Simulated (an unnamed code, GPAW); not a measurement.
# Work function of 1T-TaO2 bilayer, AA at several levels

Wanted: work functions and dipole of 1T-TaO2 bilayer, AA, with the cost of each level.

Program: GPAW 26.7.0 and the unnamed code. Level of theory: unnamed-code plane waves; layer without images along its normal, relaxation of atoms and in-plane cell, with D3(BJ) dispersion; PAW set soft_1, in the first sound run; inputs show where later runs differ. Results are calculated unless marked as measured.

## (1) The structure

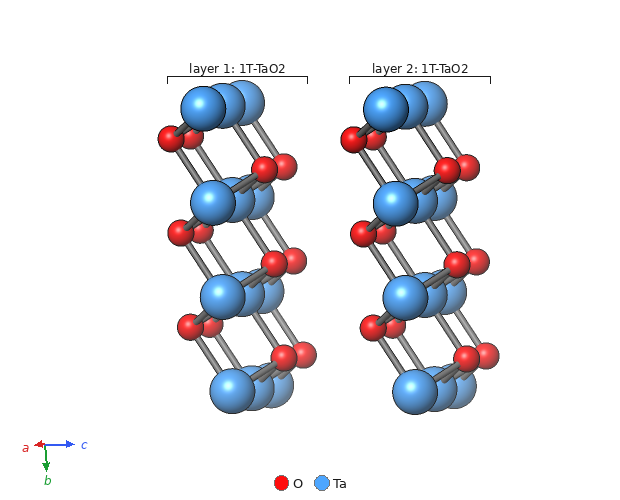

The cell as given, from the side, with the c axis across the page (oxygen red, tantalum blue). 2×3×1 cells are drawn. Some periodic images of atoms are drawn too.

The cell holds 6 atoms: 4 O and 2 Ta. Cell: a = 3.184 Å, b = 3.184 Å, c = 25.805 Å, α = 90.0°, β = 90.0°, γ = 120.0°. Regions: layer 1: 1T-TaO2, 3 atoms (2 O and 1 Ta); layer 2: 1T-TaO2, 3 atoms (2 O and 1 Ta). Vacuum lies along c.

## (2) Relaxation

The atoms are relaxed first, since the surface dipole, and with it the work function, follows the positions of the outer layers.

The input, input.yaml:

```yaml
crystal:
  lattice:
    - [3.18449, 0.0, 0.0]
    - [-1.592245, 2.7578492381, 0.0]
    - [0.0, 0.0, 25.8051393132]
  atoms:
    - { symbol: O, position: [0.6666666667, 0.3333333333, 0.3487677354] }
    - { symbol: Ta, position: [0.0, 0.0, 0.396288689], spin: 1.0 }
    - { symbol: O, position: [0.3333333333, 0.6666666667, 0.4438096426] }
    - { symbol: O, position: [0.6666666667, 0.3333333333, 0.5561903574] }
    - { symbol: Ta, position: [0.0, 0.0, 0.603711311], spin: 1.0 }
    - { symbol: O, position: [0.3333333333, 0.6666666667, 0.6512322646] }
  periodic: [true, true, false]
magnetization:
  spin_polarized: true
kpoints:
  mp_grid: { grid: [12, 12, 1] }
hamiltonian:
  xc: pbe
  dispersion: d3bj
  pseudopotentials: { kind: paw, paw: { folder: soft_1 } }
scf:
  occupations: { method: fermi_dirac, width: 0.05 }
relax:
  f_tol: 0.01
  max_steps: 90
  cell: {}
```

Started as:

```sh
> dft run input.yaml --threads 4 --pin off --max-ram 8192MiB --backend cpu --events-out ev --progress --plain --runs-dir out
```

Numbers of over 12 decimals in the logs are rounded to 6 here.

What it wrote:

```text
Warning: crystal.periodic: the lattice vector that does not repeat stood 0.000° off the slab's normal, 25.805 Å along it as the deck builds it. The run solves the slab on a vector along the normal, 39.410 Å long, with every atom where it was (on the deck's vector they left 18.00 Å outside them, and the widest stretch free of ions among them is 2.90 Å). A fractional position that the run reports is one of the run's ce [...]
crystal.periodic: the lattice vector that does not repeat stood 0.000° off the slab's normal, 25.805 Å along it as the deck builds it. The run solves the slab on a vector along the normal, 39.410 Å long, with every atom where it was (on the deck's vector they left 18.00 Å outside them, and the widest stretch free of ions among them is 2.90 Å). A fractional position that the run reports is one of the run's cell, which [...]
Engine: dft, x86_64-unknown-linux-gnu
Pseudopotentials: kind: paw
Pseudopotential: O, paw, valence charge 6, recommended cutoff 420 eV (normal), soft_1/O.paw
Pseudopotential: Ta, paw, valence charge 13, recommended cutoff 420 eV (normal), soft_1/Ta.paw
Functional definition: PBE
  parameter kappa = 0.804
  parameter beta = 0.066725
  exchange = pbe_x(kappa = kappa, mu = beta*pi^2/3)
  correlation = pbe_c(beta = beta)
Crystal: 6 atoms, lattice volume = 346.115 Å³
Basis set: ecut = 420 eV, 6815 PW (Γ), exchange–correlation on 48×48×540 points (8 copies of the dense FFT grid, shifted against one another)
Bands: 32, of which v1, the nominal top of the filled ones, is band 25 counted from 1 (24 counted from 0)
Symmetry: 12 space group operations
Space group: P-3m1 (ITA 164), of the structure as read, at distance tolerance 7.0e-5 Å
Magnetic group: BNS 164.85 (UNI 1315), of the structure as read, at distance tolerance 7.0e-5 Å
k-points: 19 of 144
Non-local potential: O, projectors of the file, l = 0: 2, l = 1: 2, l = 2: 1
Non-local potential: Ta, projectors of the file, l = 0: 3, l = 1: 2, l = 2: 2, l = 3: 1
PAW form: soft (Blöchl's): semilocal exchange-correlation on the pseudo side does not see the compensation charge
PAW one-centre angular grid: O, 110 points (default); XC on 64 Gauss nodes
PAW one-centre angular grid: Ta, 590 points (default); XC on 64 Gauss nodes
Initial density: superposition of atomic densities (neutral atoms: chi_scale 0, normalization atom)
Starting moments: Σ|m| = 2 μB on 2 of 6 sites
Initial wavefunctions: pseudopotential atomic-orbital guess
Functional: x = pbe(κ = 0.804, μ = 0.219515), c = pbe(β = 0.066725)
SCF iter   1: F=—  HF=-22144.609870 eV  |F-HF|=—  |Δ(HF+E_count)|=         —  Δρ=4.12e-2 (↑4.12e-2 ↓3.84e-2)  dr2=2.72e1  dr2_m=7.65e-2  M=1.170 μB ∫|m|=1.200 μB  β_m=0.30  ethr=3.10e-3  ⟨swp⟩=12.6  Hψ=7975  notcnv=0
Mixer restart at iter 1: flushing history
preconditioner: auto → LDOS  [metal: Δε(μ)=0.011 eV  Ē_g=11.752 eV  σ=0.050 eV  W_gap=0.06  n_scr=24 (ndim 8)  ℏωp=11.6 eV  f_vac=0.723  D(μ)=2.45/eV (n_scr^D=14)]
spin=Collinear: LDOS preconditioning applied to the charge; magnetization (m = ρ↑ − ρ↓) channel mixes plain (no charge-response kernel on spin).
SCF iter   2: F=—  HF=-22140.849320 eV  |F-HF|=—  |Δ(HF+E_count)|=    3.76e0  Δρ=2.19e-2 (↑2.19e-2 ↓1.98e-2)  dr2=8.44e0  dr2_m=3.77e-2  M=1.116 μB ∫|m|=1.153 μB  β_m=0.47  ethr=3.10e-3  ⟨swp⟩=3.6  Hψ=2981  notcnv=0  defer=37
SCF iter   3: F=—  HF=-22139.616003 eV  |F-HF|=—  |Δ(HF+E_count)|=    1.23e0  Δρ=5.43e-3 (↑5.43e-3 ↓5.37e-3)  dr2=1.42e-1  dr2_m=6.53e-3  M=0.958 μB ∫|m|=0.997 μB  β_m=0.60  ethr=3.10e-3  ⟨swp⟩=4.5  Hψ=3388  notcnv=0  defer=36
SCF iter   4: F=—  HF=-22139.677025 eV  |F-HF|=—  |Δ(HF+E_count)|=         —  Δρ=3.01e-3 (↑3.01e-3 ↓1.98e-3)  dr2=2.41e-2  dr2_m=1.51e-2  M=0.613 μB ∫|m|=0.635 μB  β_m=0.60  ethr=2.84e-4  ⟨swp⟩=4.3  Hψ=3115  notcnv=0  defer=32
SCF iter   5: F=—  HF=-22139.682588 eV  |F-HF|=—  |Δ(HF+E_count)|=   5.56e-3  Δρ=1.50e-3 (↑1.50e-3 ↓1.33e-3)  dr2=6.97e-4  dr2_m=6.06e-3  M=0.506 μB ∫|m|=0.518 μB  β_m=0.80  ethr=4.82e-5  ⟨swp⟩=3.6  Hψ=2767  notcnv=0  defer=32
SCF iter   6: F=—  HF=-22139.687758 eV  |F-HF|=—  |Δ(HF+E_count)|=   5.17e-3  Δρ=6.02e-4 (↑4.91e-4 ↓6.02e-4)  dr2=3.55e-4  dr2_m=8.92e-4  M=0.301 μB ∫|m|=0.305 μB  β_m=0.90  ethr=1.39e-6  ⟨swp⟩=4.1  Hψ=3424  notcnv=0  defer=32
SCF iter   7: F=—  HF=-22139.689167 eV  |F-HF|=—  |Δ(HF+E_count)|=   1.41e-3  Δρ=2.60e-4 (↑2.42e-4 ↓2.60e-4)  dr2=4.51e-5  dr2_m=1.90e-4  M=0.150 μB ∫|m|=0.151 μB  β_m=0.95  ethr=7.09e-7  ⟨swp⟩=3.3  Hψ=2851  notcnv=0  defer=32
SCF iter   8: F=—  HF=-22139.689530 eV  |F-HF|=—  |Δ(HF+E_count)|=   3.63e-4  Δρ=1.10e-4 (↑1.03e-4 ↓1.10e-4)  dr2=5.17e-6  dr2_m=3.40e-5  M=0.047 μB ∫|m|=0.047 μB  β_m=0.97  ethr=9.02e-8  ⟨swp⟩=4.5  Hψ=3495  notcnv=0  defer=30
SCF iter   9: F=—  HF=-22139.689569 eV  |F-HF|=—  |Δ(HF+E_count)|=   3.89e-5  Δρ=4.08e-5 (↑3.36e-5 ↓4.08e-5)  dr2=2.90e-6  dr2_m=3.47e-6  M=-0.022 μB ∫|m|=0.022 μB  β_m=0.93  ethr=1.03e-8  ⟨swp⟩=5.1  Hψ=4275  notcnv=0  defer=30
SCF iter  10: F=—  HF=-22139.689576 eV  |F-HF|=—  |Δ(HF+E_count)|=   7.33e-6  Δρ=1.07e-5 (↑1.07e-5 ↓9.78e-6)  dr2=1.03e-7  dr2_m=2.92e-7  M=-0.006 μB ∫|m|=0.006 μB  β_m=0.91  ethr=5.80e-9  ⟨swp⟩=3.1  Hψ=2675  notcnv=0  defer=30
SCF iter  11: F=—  HF=-22139.689577 eV  |F-HF|=—  |Δ(HF+E_count)|=   6.93e-7  Δρ=2.07e-6 (↑1.78e-6 ↓2.07e-6)  dr2=9.92e-9  dr2_m=8.63e-9  M=-0.001 μB ∫|m|=0.001 μB  β_m=0.96  ethr=2.07e-10  ⟨swp⟩=4.9  Hψ=3740  notcnv=0  defer=30
SCF iter  12: F=—  HF=-22139.689577 eV  |F-HF|=—  |Δ(HF+E_count)|=   4.26e-8  Δρ=4.02e-7 (↑4.02e-7 ↓3.31e-7)  dr2=8.42e-10  dr2_m=1.32e-10  M=0.000 μB ∫|m|=0.000 μB  β_m=0.93  ethr=1.98e-11  ⟨swp⟩=3.9  Hψ=3150  notcnv=0  defer=30
SCF iter  13: F=-22139.689577 eV  HF=-22139.689577 eV  |F-HF|=5.20e-10  |Δ(HF+E_count)|=   5.36e-9  Δρ=1.49e-7 (↑1.49e-7 ↓1.28e-7)  dr2=1.21e-10  dr2_m=2.27e-11  M=0.000 μB ∫|m|=0.000 μB  ethr=1.68e-12  ⟨swp⟩=1.6  Hψ=4404  notcnv=0
WARN: the starting moments were not kept: the SCF closed with an absolute magnetisation of 1.0e-4 μB, where they sum to 2 μB in size (2 sites). That is at most 0.1 of that sum. Measured as dr2_m measures the in/out step, that magnetisation stands 9.5e-10 eV from none, at or under the dr2_threshold of 1.0e-7 eV: it is no larger than a step whose dr2_m would equal this threshold. The system may hold no moment; this SCF [...]
SCF 1 converged in 13 iterations: F = -22139.689577 eV  dr2 = 1.21e-10
  greatest PAW one-centre occupation: 0.999 electrons in one spin orbital (limit 2), on the Ta atom at site 4 (counted from 0), in its partial waves of l = 0
[...]
relax step   4: F+E_penalty+E_count = -22141.23583163 eV  Δ(F+E_penalty+E_count) = -1.758e-2 eV  max|allowed force component| = 1.188e-1 eV/Å  Δτ_max = 0.1950 Å  P = +0.230 N/m  Ω = 313.028 Å³  energy of the carried Pulay correction = +1.906e-2 eV  fix = [c, alpha, beta]  reactions: c +0.000 N/m  (12 SCF iters, dr2 threshold 6.00e-7 eV, accepted)
[...]
relax step   5: F+E_penalty+E_count = -22141.23915947 eV  Δ(F+E_penalty+E_count) = -3.328e-3 eV  max|allowed force component| = 1.627e-2 eV/Å  Δτ_max = 0.0395 Å  P = +0.049 N/m  Ω = 313.902 Å³  energy of the carried Pulay correction = +1.853e-2 eV  fix = [c, alpha, beta]  reactions: c +0.000 N/m  (10 SCF iters, dr2 threshold 6.00e-7 eV, accepted)
[...]
relax step   6: F+E_penalty+E_count = -22141.23936351 eV  Δ(F+E_penalty+E_count) = -2.040e-4 eV  max|allowed force component| = 2.269e-3 eV/Å  Δτ_max = 0.0140 Å  P = -0.022 N/m  Ω = 314.067 Å³  energy of the carried Pulay correction = +1.843e-2 eV  fix = [c, alpha, beta]  reactions: c -0.000 N/m  (10 SCF iters, dr2 threshold 1.65e-8 eV, accepted)
[...]
relax step   7: F+E_penalty+E_count = -22141.22972705 eV  Δ(F+E_penalty+E_count) = +9.636e-3 eV  max|allowed force component| = 2.546e-3 eV/Å  Δτ_max = 0.0000 Å  P = -0.324 N/m  Ω = 314.067 Å³  fix = [c, alpha, beta]  reactions: c -0.000 N/m  stress off target by 3.24e-1 N/m on what of the cell is left free  SCF on the basis re-selected at this cell (its energy is not comparable with the rows above)  (7 SCF iters)
[...]
relax step   8: F+E_penalty+E_count = -22141.22999459 eV  Δ(F+E_penalty+E_count) = -2.675e-4 eV  max|allowed force component| = 3.693e-3 eV/Å  Δτ_max = 0.0028 Å  P = -0.145 N/m  Ω = 313.803 Å³  energy of the carried Pulay correction = +1.545e-4 eV  fix = [c, alpha, beta]  reactions: c -0.000 N/m  (9 SCF iters, dr2 threshold 8.26e-8 eV, accepted)
[...]
relax step   9: F+E_penalty+E_count = -22141.23021655 eV  Δ(F+E_penalty+E_count) = -2.220e-4 eV  max|allowed force component| = 1.538e-3 eV/Å  Δτ_max = 0.0044 Å  P = -0.007 N/m  Ω = 313.503 Å³  energy of the carried Pulay correction = +3.298e-4 eV  fix = [c, alpha, beta]  reactions: c -0.000 N/m  (9 SCF iters, dr2 threshold 1.65e-8 eV, accepted)
iter 1 solved again at ethr=5.92e-8 eV; its pass at ethr=3.10e-3 eV (dr2=2.96e-5 eV) is discarded
SCF iter   1: F=—  HF=-22141.229867 eV  |F-HF|=—  |Δ(HF+E_count)|=         —  Δρ=2.99e-6 (↑2.99e-6 ↓2.93e-6)  dr2=1.75e-8  dr2_m=1.43e-10  M=0.000 μB ∫|m|=0.000 μB  β_m=0.65  ethr=5.92e-8  ⟨swp⟩=7.5  Hψ=16264  notcnv=0
preconditioner: auto → LDOS  [metal: Δε(μ)=0.043 eV  Ē_g=11.499 eV  σ=0.050 eV  W_gap=0.21  n_scr=22 (ndim 8)  ℏωp=12.2 eV  f_vac=0.750  D(μ)=4.91/eV (n_scr^D=20)]
spin=Collinear: LDOS preconditioning applied to the charge; magnetization (m = ρ↑ − ρ↓) channel mixes plain (no charge-response kernel on spin).
SCF iter   2: F=—  HF=-22141.229916 eV  |F-HF|=—  |Δ(HF+E_count)|=   4.89e-5  Δρ=1.00e-6 (↑9.91e-7 ↓1.00e-6)  dr2=2.81e-9  dr2_m=8.81e-11  M=0.000 μB ∫|m|=0.000 μB  β_m=0.54  ethr=3.49e-11  ⟨swp⟩=5.7  Hψ=4745  notcnv=0
SCF iter   3: F=—  HF=-22141.229916 eV  |F-HF|=—  |Δ(HF+E_count)|=   8.67e-9  Δρ=4.94e-7 (↑4.82e-7 ↓4.94e-7)  dr2=5.36e-10  dr2_m=6.71e-11  M=0.000 μB ∫|m|=0.000 μB  β_m=0.76  ethr=5.62e-12  ⟨swp⟩=3.4  Hψ=2489  notcnv=0
SCF iter   4: F=—  HF=-22141.229916 eV  |F-HF|=—  |Δ(HF+E_count)|=  9.64e-10  Δρ=1.16e-7 (↑1.16e-7 ↓1.14e-7)  dr2=1.71e-11  dr2_m=3.37e-11  M=0.000 μB ∫|m|=0.000 μB  β_m=0.88  ethr=1.07e-12  ⟨swp⟩=3.4  Hψ=2746  notcnv=0
SCF iter   5: F=-22141.229916 eV  HF=-22141.229916 eV  |F-HF|=1.82e-11  |Δ(HF+E_count)|=  2.22e-10  Δρ=5.03e-8 (↑4.61e-8 ↓5.03e-8)  dr2=4.38e-12  dr2_m=5.61e-12  M=0.000 μB ∫|m|=0.000 μB  ethr=1.00e-12  ⟨swp⟩=9.2  Hψ=8733  notcnv=0
the starting moments were not kept: the SCF closed with an absolute magnetisation of 4.5e-5 μB, where they sum to 2 μB in size (2 sites). That is at most 0.1 of that sum.
SCF 10 converged in 5 iterations: F = -22141.229916 eV  dr2 = 4.38e-12
relax step  10: F+E_penalty+E_count = -22141.22991614 eV  Δ(F+E_penalty+E_count) = +3.004e-4 eV  max|allowed force component| = 1.560e-3 eV/Å  Δτ_max = 0.0000 Å  P = -0.013 N/m  Ω = 313.503 Å³  fix = [c, alpha, beta]  reactions: c -0.000 N/m  stress off target by 1.33e-2 N/m on what of the cell is left free  SCF on the basis re-selected at this cell (its energy is not comparable with the rows above)  (5 SCF iters)
basis re-selected at this cell: Δ(F+E_penalty+E_count) = +3.004e-4 eV, ΔP = -0.006 N/m vs the last step (what re-selecting the basis moved, of the pressure what is left beyond the Pulay correction that the steps carried, after the strain that the cell walked since its last selection, with what the two solves' SCF thresholds leave and, on support functions, any second-order correction that the steps lacked; it is no m [...]
SCF converged after 5 iterations
Magnetization: 0.0000 μB (25.0000 up, 25.0000 down)
Absolute magnetization: 0.0000 μB (∫|ρ↑−ρ↓|, with the PAW one-centre terms)
Spin contamination: 0.0000 ħ² per cell (⟨S²⟩ above its minimum at these occupations)
Per-site moments (μB) at R_I (Å): [(1.5801442130851722e-6, 0.857774), (8.47168701158257e-6, 0.856975), (1.5496923733886667e-6, 0.856975), (1.549692373402781e-6, 0.856975), (8.471687011593072e-6, 0.856975), (1.5801442130847546e-6, 0.857774)]
Free energy (F): -22141.229916 eV
Harris-Foulkes:  -22141.229916 eV  (|F-HF|=1.82e-11)
Internal energy: -22141.191069 eV  (E = F + TS)
E sigma→0 (E₀):  -22141.210493 eV
Entropy (-TS):   -0.038847 eV (-6.475 meV/atom)
Fermi energy:    -5.076978 eV
--- Per-component energies (eV) ---
  E_band       = -1278.117154
  E_kinetic    = 1455.225643
  E_local      = -199537.749251  (includes V_loc(G=0)·N_el)
  E_nonlocal   = 188.577005
  E_hartree    = 98912.078279
  E_xc         = -927.044398
  E_vxc        = -830.205780  (∫ρ·V_xc dr)
  E_paw        = -17259.434484  (= ΣΔE_a)
  E_vpaw       = -378.124322  (= ΣTr[D̂ρ^β])
  E_aug_tail   = 0.003156  (compensation charges beyond the density's cutoff)
  E_ewald      = 95028.215994
  E_disp       = -1.063013  (pairwise vdW)
  E_smearing   = -0.038847  (= −TS)
  E_closure    = 0.000000  (closes the sum)
  Σ components = -22141.229916   (vs F -22141.229916, Δ=0.00e0)
--- Forces (eV/Å), atoms counted from 1 ---
  atom   1  O      0.00000000     0.00000000     0.00156019
  atom   2  Ta    -0.00000000     0.00000000    -0.00004466
  atom   3  O      0.00000000    -0.00000000    -0.00147778
  atom   4  O      0.00000000     0.00000000     0.00147778
  atom   5  Ta     0.00000000    -0.00000000     0.00004466
  atom   6  O      0.00000000    -0.00000000    -0.00156019
  max |Σ_I F_I| component: 9.25e-18 eV/Å
--- 2D stress c σ (N/m, compression-positive) ---
       -0.013269       0.000000       0.000000
        0.000000      -0.013269       0.000000
        0.000000       0.000000      -0.000000
  P = ½ c Tr σ = -0.0133 N/m
--- Relaxed structure (8 steps of the walk, 8 accepted, 2 SCFs on fresh bases) ---
  F+E_penalty+E_count = -22141.22991614 eV   max|allowed force component| = 1.560e-3 eV/Å   (the final SCF, on the basis selected at the relaxed cell)
  cell:  # Å, volume = 313.5028 Å³
    - [3.030754, 0.0, 0]
    - [-1.515377, 2.624710, 0]
    - [0, 0, 39.410279]
  atoms:
    - { symbol: O, position: [0.666667, 0.333333, 0.237987] }
    - { symbol: Ta, position: [0, 0, 0.266496] }
    - { symbol: O, position: [0.333333, 0.666667, 0.294913] }
    - { symbol: O, position: [0.666667, 0.333333, 0.359869] }
    - { symbol: Ta, position: [0, 0, 0.388286] }
    - { symbol: O, position: [0.333333, 0.666667, 0.416795] }
```

It took 71 s on 4 threads of Intel Xeon Platinum 8375C at 2.90GHz (Ice Lake), shared host; peak memory 1.1 GiB; 4.5 min of CPU time.

The steps of the relaxation:

```tsv
step	energy less that of the first step (eV)	largest force component (eV/Å)	volume (Å³)
1	0.0000	2.7313	346.11
2	-1.3607	1.2215	317.94
3	-1.5287	0.2384	315.89
4	-1.5463	0.1188	313.03
5	-1.5496	0.0163	313.90
6	-1.5498	0.0023	314.07
7*	-1.5402	0.0025	314.07
8	-1.5404	0.0037	313.80
9	-1.5406	0.0015	313.50
10*	-1.5403	0.0016	313.50
```

Relaxation steps marked * repeat the geometry before them on a plane-wave basis chosen anew for their cell, so energy and pressure can jump there.

The run keeps the 12 symmetry operations that it works with, so distortions that break them were not tested.

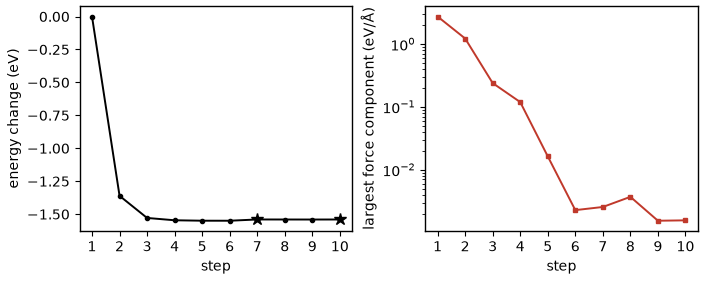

Energy and largest force along the relaxation. Stars mark steps on a basis chosen anew.

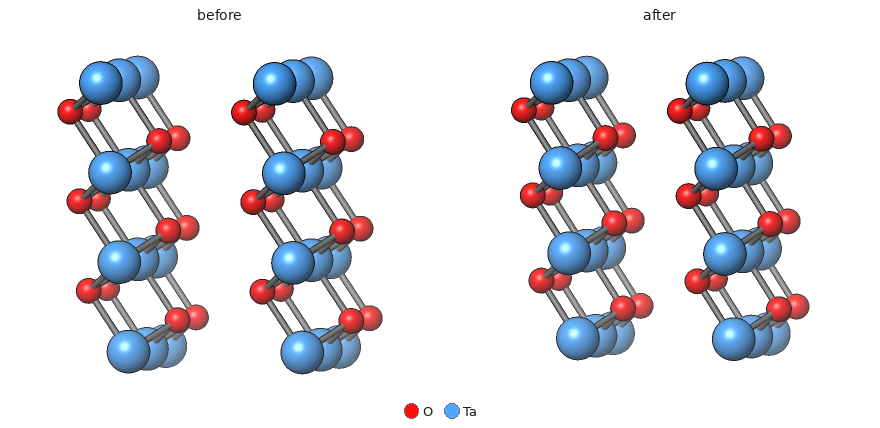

The structure before and after the relaxation, drawn at the same scale.

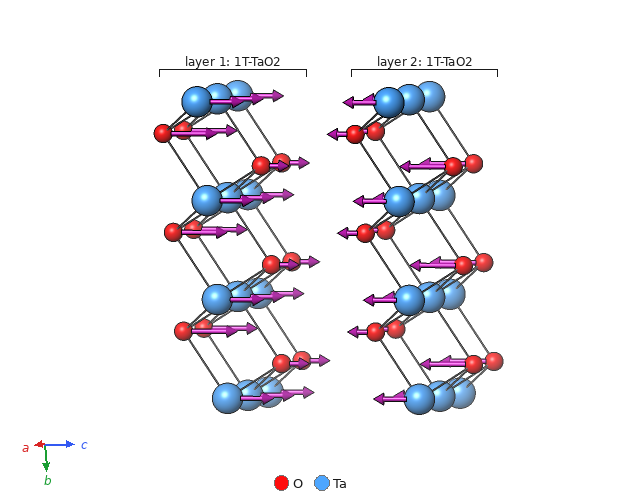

Displacements in the relaxation, exaggerated, measured against the changing cell; the longest in the cell stands for 0.38 Å. 2×3×1 cells are drawn. Some periodic images of atoms are drawn too.

```tsv
cell as run	before	after	change
a (Å)	3.184	3.031	-4.8 %
b (Å)	3.184	3.031	-4.8 %
```

The atoms that moved most (Å, along periodic axes as changes of fractional coordinates times the final cell, across vacuum about the mean position):

```tsv
atom	dx	dy	dz	length
O6	0.000	0.000	-0.379	0.379
O1	0.000	0.000	0.379	0.379
Ta2	0.000	0.000	0.276	0.276
Ta5	0.000	0.000	-0.276	0.276
O4	0.000	0.000	-0.170	0.170
O3	0.000	0.000	0.170	0.170
```

Final coordinates:

```cif
data_structure
_symmetry_space_group_name_H-M 'P 1'
_symmetry_Int_Tables_number 1
_cell_length_a 3.0308
_cell_length_b 3.0308
_cell_length_c 39.4103
_cell_angle_alpha 90.000
_cell_angle_beta 90.000
_cell_angle_gamma 120.000
_cell_volume 313.50
loop_
_atom_site_label
_atom_site_type_symbol
_atom_site_fract_x
_atom_site_fract_y
_atom_site_fract_z
_atom_site_occupancy
O1 O 0.66667 0.33333 0.23799 1
Ta2 Ta 0.00000 0.00000 0.26650 1
O3 O 0.33333 0.66667 0.29491 1
O4 O 0.66667 0.33333 0.35987 1
Ta5 Ta 0.00000 0.00000 0.38829 1
O6 O 0.33333 0.66667 0.41679 1
```

This step gave:

| Property | Result |
| --- | --- |
| free energy | -22141.2299 eV |
| smearing term TS | 0.03885 eV |
| symmetry operations | 12 |

The relaxation lowered the energy of the cell by 1.54 eV.

[end of part 1 of 3]

[Logs are printed without paths, hosts, clocks, repeated set-up lines and the standing remarks that a program may print on its own settings, such as how far it seeks lower states.]

[Hosts, paths, dates, database ids (printed as entryN), source tags and the programs' standing remarks are cut or masked in the printed files.]
